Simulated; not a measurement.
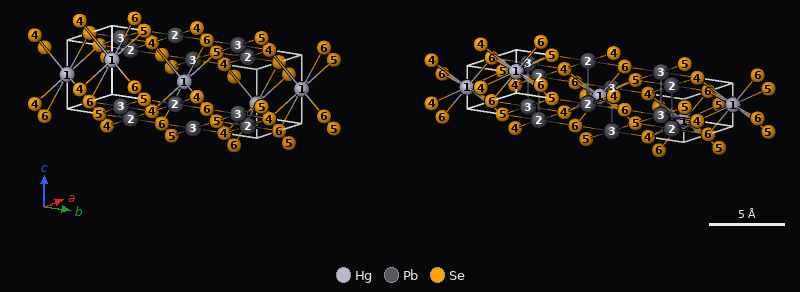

Two geometries of solid HgPb₂Se₃ (built on the SrCu2O3-65 type type), drawn at one scale. One is the start of a relaxation, the other its converged end. A ball-and-stick model of the conventional cell (2 times the calculation's cell), seen from a free direction. Lengths and directions refer to the drawn axes.

The calculation used DFT, PBEsol, plane waves, PAW. (plane-wave cutoff 420 eV; k-point mesh 4 × 4 × 4; occupations fermi dirac; smearing width 0.03 eV; no spin polarisation; cell and atoms relaxed; force threshold 0.01 eV/Å; at most 120 steps)

Which geometry has the lower energy?

The right one is the relaxed one. The largest moves relative to the cell, 0.11 Å, are those of Se4 and Se5. Se4 goes along +b. Largest moves by element: Se 0.11 Å, Pb 0.06 Å. Hg stays in place. The drawn cell changes as follows: a 5.314 → 5.824 Å (+9.6 %), b 15.484 → 17.692 Å (+14.3 %), c 4.740 → 2.977 Å (−37.2 %); the volume changes by −21.4 %. Near-neighbour distances that change, for instance: Se4–Se4 4.740 → 2.977 Å, Pb2–Pb2 4.740 → 2.977 Å, Pb2–Se6 2.558 → 2.980 Å, Pb2–Se5 2.547 → 2.961 Å. Among the angles between lasting bonds that change: Se4–Pb2–Se6 91.7° → 88.5°, Pb2–Se4–Pb3 91.7° → 88.5°, Se4–Pb2–Se5 88.3° → 91.5°. The space group stays Cmmm (No. 65). The energy falls by 548 meV per atom in 16 accepted moves (20 points after the start). The largest force component goes from 1.6 to 0.0026 eV/Å. The pressure goes from 7.54 to 0.00 GPa. The line search rejected the trial steps at points 11, 14 of the run. At 2 points the geometry stayed and the basis and grid were re-selected for the new cell (energy shift of 0.7 meV per atom at most each time). Cost: 98 s on 2 threads of Intel(R) Xeon(R) Platinum 8488C (Sapphire Rapids) (shared host), peak memory 0.71 GiB.
